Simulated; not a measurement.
# AlBH$_{7}$NO: what the fields show

| atom | x (Å) | y (Å) | z (Å) |
| --- | --- | --- | --- |
| B | -0.0162 | 0.0193 | -0.1171 |
| H | -0.1127 | -0.5156 | 0.9463 |
| H | 1.0330 | 0.2726 | -0.6290 |
| N | -1.2471 | 0.3665 | -0.8149 |
| H | -2.1121 | -0.1437 | -0.6050 |
| H | -1.2173 | 0.6499 | -1.7983 |
| O | -0.3877 | 1.9418 | 1.5860 |
| Al | -1.6906 | 2.1962 | 0.4125 |
| H | -3.1873 | 1.7371 | 0.7954 |
| H | -1.4188 | 3.3844 | -0.6264 |
| H | -0.3439 | 1.0325 | 1.9808 |

Not at a stationary point (largest force 0.9 eV/Å).

Theory: RKS BLYP-D4/6-31G*.

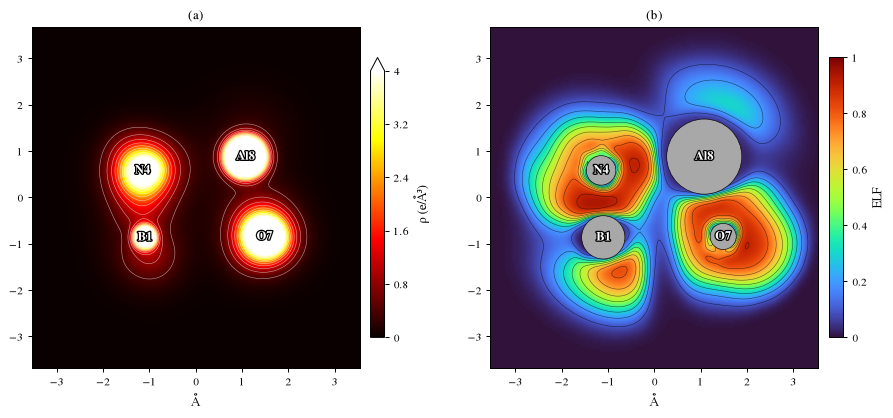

Figure 1. (a) electron density; (b) ELF on the plane of atoms N4, Al8 and O7. Grey discs cover the atomic cores in the ELF map.

### Describe what can be read from this map.

Atoms in the plane: B, N, O and Al. B–N (1.46 Å): the density is about 1.7 e/Å³ at the midpoint; the ELF peaks at about 0.95 between the atoms (a shared but strongly polarised pair). Al–O (1.77 Å): ρ at the midpoint is about 0.74 e/Å³; the ELF peaks at about 0.85 in the valence shell of O, 0.6 Å from its nucleus, and is about 0.50 at the midpoint. Al–N (2.25 Å): ρ at the midpoint is about 0.31 e/Å³, with its minimum of 0.23 e/Å³ about 0.9 Å from Al; the ELF peaks at about 0.90 in the valence shell of N, 0.7 Å from its nucleus, and is about 0.65 at the midpoint. The ELF also peaks beside O7, away from the bonds: lone-pair regions.

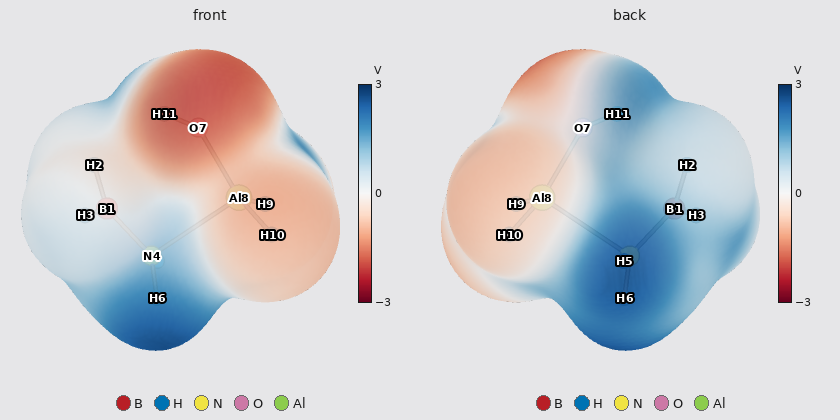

Figure 2. The molecular electrostatic potential painted on the density surface at 0.002 e/bohr³, seen from the front and from behind; red is negative and blue positive.

### Where is the surface potential most negative and most positive?

The most negative region (about −1.9 V) lies over O7, the most positive (about +2.6 V) over H5 and H6. O7 is a likely acceptor of a hydrogen bond.

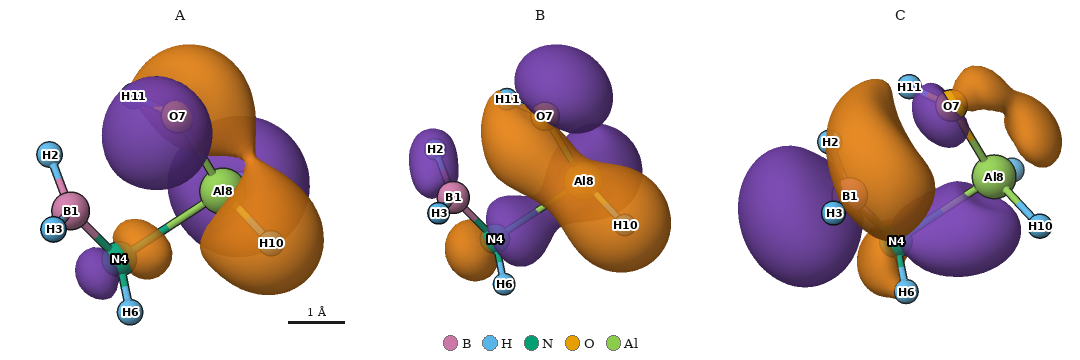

Figure 3. Three frontier orbitals at ±0.08 Å⁻³ᐟ² (orange and purple are the two phases), in no order.

### Order the three orbitals by energy and name them.

B is the HOMO−1 (−6.56 eV). It lies mainly on O7 (about 50 %), Al8 (about 15 %), H10 (about 10 %), H9 (about 5 %) and N4 (about 5 %). A is the HOMO (−5.95 eV). By Hirshfeld shares it lies mainly on O7 (about 45 %), H9 (about 25 %), Al8 (about 15 %) and H10 (about 10 %). C is the LUMO (−1.63 eV). By Hirshfeld shares it lies mainly on B1 (about 55 %), Al8 (about 10 %), N4 (about 10 %) and O7 (about 5 %).

### What is the HOMO–LUMO gap?

4.32 eV between the orbital energies.

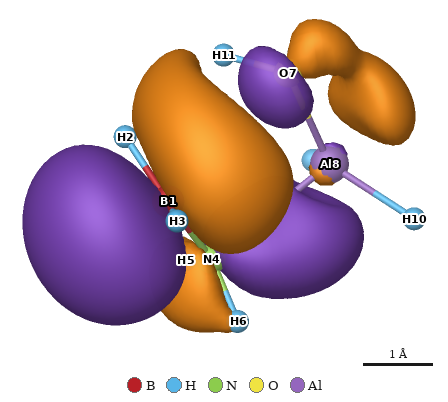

Figure 4. One frontier orbital at ±0.08 Å⁻³ᐟ² (orange and purple are the two phases), seen at an oblique angle.

### Which orbital is it: HOMO or LUMO?

The LUMO, at −1.63 eV. By Hirshfeld shares it lies mainly on B1 (about 55 %), Al8 (about 10 %), N4 (about 10 %) and O7 (about 5 %).

Run time: the BLYP-D4/6-31G* relaxation behind this (11 atoms in its input) took 50 s on one thread of Arm Neoverse V2, with a peak memory of 0.15 GiB. The command was `dft run input.yaml --threads 1 --pin off --max-ram 2048MiB --backend cpu --events-out ev --progress --plain --runs-dir out`. The host was shared, and the program was a development build.
